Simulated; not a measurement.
```tsv
atom	x (Å)	y (Å)	z (Å)
K	-0.8076	0.1170	-0.9674
N	0.1516	0.5153	1.3331
O	-0.8687	-0.2094	1.4804
```

Geometry: B3LYP-D3(BJ)/def2-SVP.

Level of theory: isolated molecule in a Gaussian basis; Kohn-Sham density functional theory, functional PBE0.

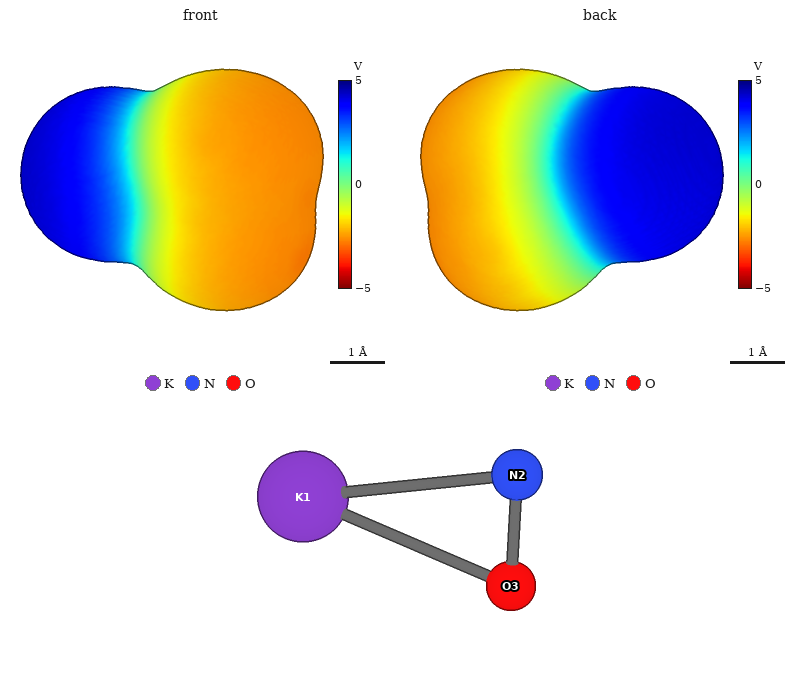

KNO (SMILES [N]1=[O+][K-]1) (triplet). The electrostatic potential painted on the density surface at 0.002 e/bohr³, seen from the front and from behind; the colour scale runs from red (negative) to blue (positive). The bare structure is drawn below in the same view.

> Describe the electrostatic potential map.

The most negative region (about −2.8 V) lies over O3, the most positive (about +4.3 V) over K1. O3 is a likely acceptor of a hydrogen bond.

Run time: the run behind this (3 atoms in its input) needed 4.8 s of wall time on one thread of Arm Neoverse V2. The host was shared, so the time is rough. The program was a development build.
